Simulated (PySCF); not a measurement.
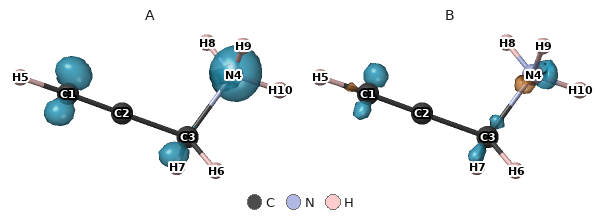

Figure. C$_{3}$H$_{6}$N, charge +1, SMILES `C#CC[NH3+]`. The Fukui function f⁺ from two separate SCF calculations and the density of the LUMO, at ±0.06 e/Å³ (light blue positive, orange negative).

Computed with PySCF, TPSSh/6-311+G**, geometry: GFN2-xTB. No frequency check shows the geometry to be a minimum.

Cartesian coordinates (Å):

```
C1      -1.9674    0.2635   -0.0001
C2      -0.8506   -0.1658    0.0005
C3       0.5033   -0.6791   -0.0001
N4       1.4835    0.4616   -0.0001
H5      -2.9553    0.6231   -0.0002
H6       0.6696   -1.2918    0.8894
H7       0.6686   -1.2910   -0.8913
H8       1.3331    1.0487   -0.8329
H9       1.3340    1.0480    0.8324
H10      2.4536    0.1205    0.0012
```

Q: Which panel is which, and how good is the frozen-orbital picture?

A: B is f⁺ (it has negative regions), A the LUMO density. The LUMO lies on H10 (19 %), N4 (18 %) and H8 and H9 (13 % each); f⁺ (Hirshfeld-condensed) is largest on H10 (0.22) and H8 and H9 (0.14 each); the vertical electron affinity is 3.92 eV (the stability of the neutral species's solution wasn't checked). Relaxation shifts 12 % of the electron between atoms. The orbital energy is −5.79 eV.

Timing: the PySCF run behind this (10 atoms in its input) took 13 min (wall time) on one thread of Arm Neoverse V2. The host was shared, so the time is rough.
